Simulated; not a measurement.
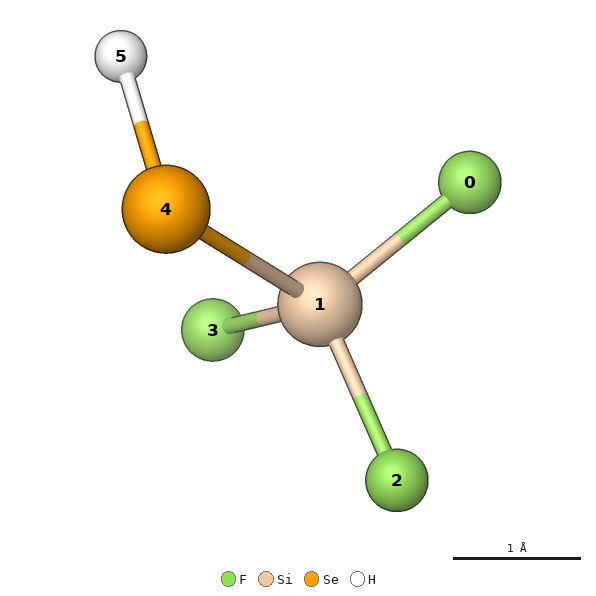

The picture shows the input geometry. Atoms are numbered from 0, in the order of the input.

The calculation was set up as follows.

```yaml
crystal:
  periodic: [false, false, false]
  atoms:
    - {symbol: F, position_ang: [0.169080, -0.364802, 1.679753]}
    - {symbol: Si, position_ang: [0.203634, -0.463143, 0.109086]}
    - {symbol: F, position_ang: [-0.136157, -1.942910, -0.302694]}
    - {symbol: F, position_ang: [1.688435, -0.157442, -0.314868]}
    - {symbol: Se, position_ang: [-1.281768, 0.873244, -0.884383]}
    - {symbol: H, position_ang: [-0.643224, 2.055043, -0.286883]}
basis:
  gaussian: {orbitals: "6-31G*"}
hamiltonian: {xc: {name: BLYP}}
md: {timestep: 2 fs, n_steps: 20, ensemble: nve, temperature: 700, initial_velocities: maxwell_boltzmann, seed: 101}
```

Command:

```sh
dft run in.yaml --threads 4 --pin off --events-out ev --progress --plain --max-ram 10444MiB
```

Output (its end):

```
mean field -81391.27682109 eV, -2991.0742541861 hartree, gradient 1.8e-5 eV, S^2 0.000000; 1 other end points of the search recorded, 0 dependent functions left out
the calculation of the forces begins
reference -81391.27713446 eV, -2991.0742657024 hartree; 38, 38 occupied and 63, 63 virtual orbitals, 998 factors
md step    20: t =    40.00 fs  T =   349.8 K  F+E_penalty+E_count = -81391.27682109 eV  E_kin = 0.180836 eV  conserved = -81391.09598513 eV  (46 SCF iters)
Total energy: -81391.27713446 eV, -2991.0742657024 hartree
Atom 0 at     0.354066    -0.521246     1.802794 Å, force    -0.373648     0.227380     0.200404 eV/Å
Atom 1 at     0.246415    -0.511327     0.203649 Å, force    -2.117264    -0.024470    -0.762912 eV/Å
Atom 2 at    -0.128416    -2.008108    -0.257478 Å, force     0.072961     0.115966     0.052179 eV/Å
Atom 3 at     1.689378    -0.132397    -0.277763 Å, force     1.419248     0.353669    -0.558637 eV/Å
Atom 4 at    -1.342992     0.937978    -0.968140 Å, force     0.913579    -1.303184     0.944775 eV/Å
Atom 5 at    -0.688883     2.031381    -0.230286 Å, force     0.085124     0.630640     0.124191 eV/Å
Dipole moment:    -0.049146     0.232913     0.012021 e Å
```

Self-consistency was reached.

Cost: the calculation behind this (6 atoms in its input) took 18 s on 4 threads of Arm Neoverse V2. The host was shared, and the program was a development build.
